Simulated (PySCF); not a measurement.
Atomic calculation for Rn²⁺

System: Rn²⁺, configuration 1s2 2s2 2p6 3s2 3p6 3d10 4s2 4p6 4d10 4f14 5s2 5p6 5d10 6s1 6p4 7s1, multiplicity 5.
Method: unrestricted HF, aug-cc-pV5Z-PP with ECP60, scalar-relativistic core potential (PySCF).

Results in brief:

| quantity | value |
| --- | --- |
| outcome | converged |
| total energy (valence electrons, under a core potential) | −285.437168 hartree |
| ⟨S²⟩ | 6.009 |
| ⟨L²⟩ | 3.30 |
| SCF iterations | 11 |
| hardware | 1 CPU thread, shared host |
| CPU time | 7.6 s (integrals apart) |

Notes:

The driver held the occupations shell by shell, and empty s levels lie below the filled 6p. This is not the ground configuration of the species. ⟨L²⟩ departs from that of the intended term, so the determinant mixes terms.

The input:
```python
from pyscf import gto, scf, dft, mp, cc
mol = gto.M(atom="Rn 0 0 0", charge=2, spin=4, symmetry="D2h",
            basis="aug-cc-pV5Z-PP",
            ecp="aug-cc-pV5Z-PP")
mf = scf.UHF(mol)
mf.irrep_nelec = {'Ag': (5, 3), 'B1g': (1, 1), 'B2g': (1, 1), 'B3g': (1, 1), 'B1u': (2, 1), 'B2u': (2, 2), 'B3u': (2, 1)}
mf.kernel()
```

The script is an equivalent of what the driver set up; the driver started from orbitals of its own, so the log can be shorter than this script's would be, and it computed the properties (radii, ⟨L²⟩, response) afterwards. It held the occupations shell by shell, which the script's counts by irreducible representation don't always enforce.

Output (extracts):
```
damping factor = 0
level_shift factor = 0
DIIS = <class 'pyscf.scf.diis.CDIIS'>
diis_start_cycle = 1
diis_space = 10
diis_damp = 0
SCF conv_tol = 1e-09
SCF conv_tol_grad = None
number electrons alpha = 14  beta = 10
cycle= 1 E= -285.431937712303  delta_E= -0.00531  |g|= 0.0215  |ddm|= 0.133
cycle= 2 E= -285.433107815887  delta_E= -0.00117  |g|= 0.0123  |ddm|= 0.0782
cycle= 3 E= -285.43421186198  delta_E= -0.0011  |g|= 0.00942  |ddm|= 0.103
cycle= 4 E= -285.435604474953  delta_E= -0.00139  |g|= 0.0071  |ddm|= 0.177
cycle= 5 E= -285.436969563435  delta_E= -0.00137  |g|= 0.00392  |ddm|= 0.332
cycle= 6 E= -285.437043367315  delta_E= -7.38e-05  |g|= 0.00228  |ddm|= 0.0393
cycle= 7 E= -285.437165830892  delta_E= -0.000122  |g|= 0.0015  |ddm|= 0.149
cycle= 8 E= -285.437167970314  delta_E= -2.14e-06  |g|= 0.00018  |ddm|= 0.0123
cycle= 9 E= -285.437168459451  delta_E= -4.89e-07  |g|= 0.00012  |ddm|= 0.0102
cycle= 10 E= -285.437168474598  delta_E= -1.51e-08  |g|= 4.71e-06  |ddm|= 0.00109
cycle= 11 E= -285.437168474759  delta_E= -1.61e-10  |g|= 2.93e-06  |ddm|= 0.000179
converged SCF energy = -285.437168474759  <S^2> = 6.0091063  2S+1 = 5.0036412
```

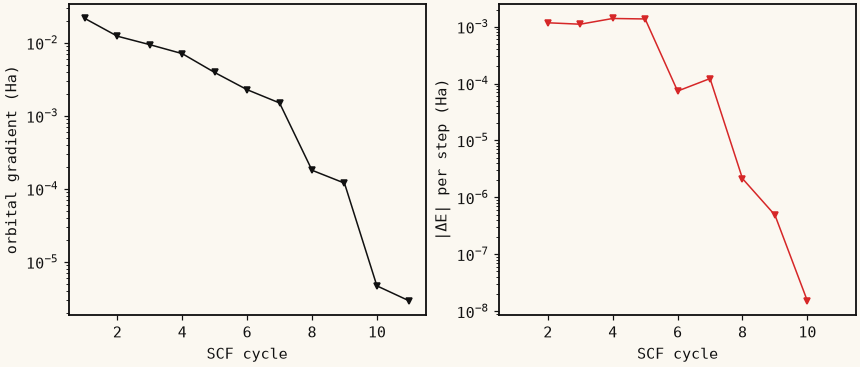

*Convergence: orbital gradient and change of the energy from step to step (the smallest changes aren't drawn) against the SCF cycle.*

The residual falls at every step. It goes from 0.021 to 2.9×10⁻⁶ in 11 steps.

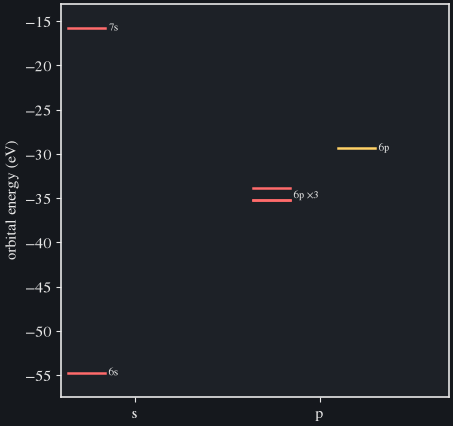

*Orbital energies of the mean field, from the top down to −54.7 eV, by angular momentum, α spin at the left of each column and β at the right; ×n counts the orbitals under one label. Empty levels that the record names by l alone aren't drawn.*

The highest filled orbital is 7s α at −15.8 eV, the lowest empty one s β at −35.4 eV.

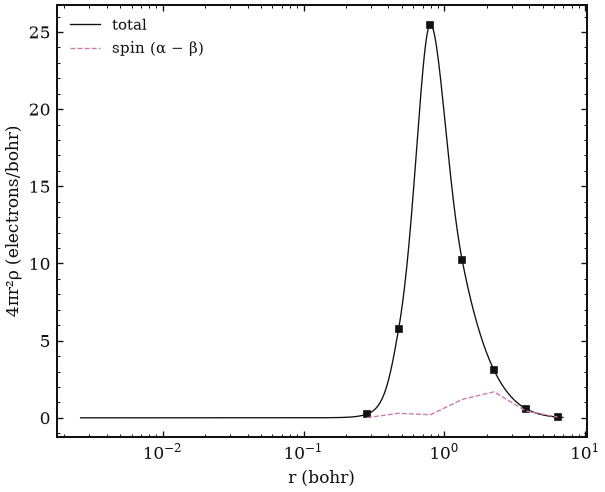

*Spherically averaged radial density 4πr²ρ of the mean field (valence electrons alone, under a core potential) and its spin part; markers are the stored points, which are sparse, and the line is a monotone interpolation between them.*

The largest stored value is 25.5 electrons/bohr at r = 0.80 bohr. Root-mean-square radii of the shells: 5s 0.829, 5p 0.931, 5d 1.14, 6s 1.91, 6p 2.32, 7s 4.15 bohr.
